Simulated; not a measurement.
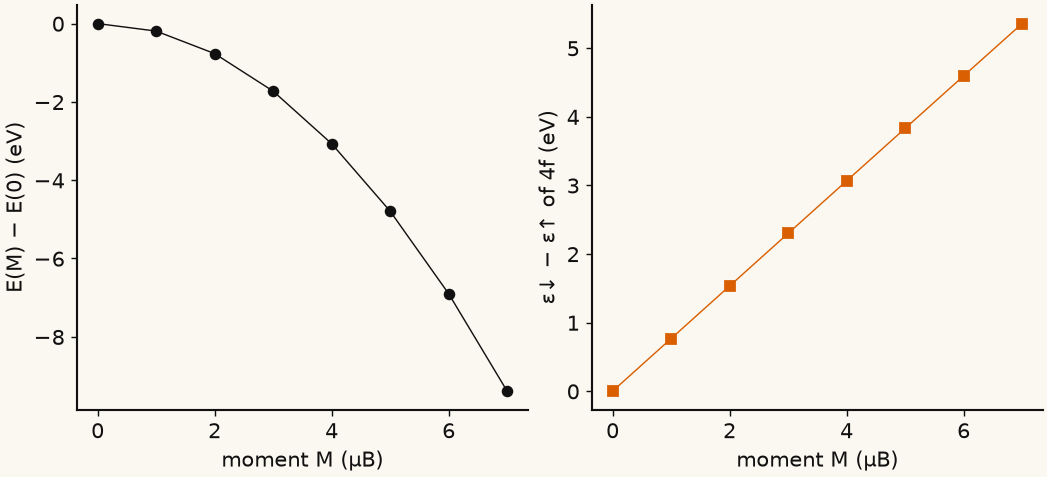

For Gd³⁺ in [Xe] 4f7, the spin moment of the 4f shell is fixed at a series of values. Theory: scalar-relativistic Kohn-Sham, PBEsol, spin-polarised, spherical densities, finite nucleus (computed with the in-house radial solver). The plot shows the energy and the exchange splitting.

Describe both curves.

Answer. The energy falls with the moment, to −9.39 eV at M = 7 μB, the largest moment run, in line with Hund's first rule (at fractional spins the functional's fractional-spin error adds to the fall). A fit E = −I M²/4 gives an exchange integral I of about 0.77 eV, and the exchange splitting grows nearly in proportion to M, to 5.36 eV (0.77 eV per μB).

Cost: 8 timed runs behind this took 0.19 to 0.21 s of wall time each (median 0.21 s), on one thread (processor not recorded).
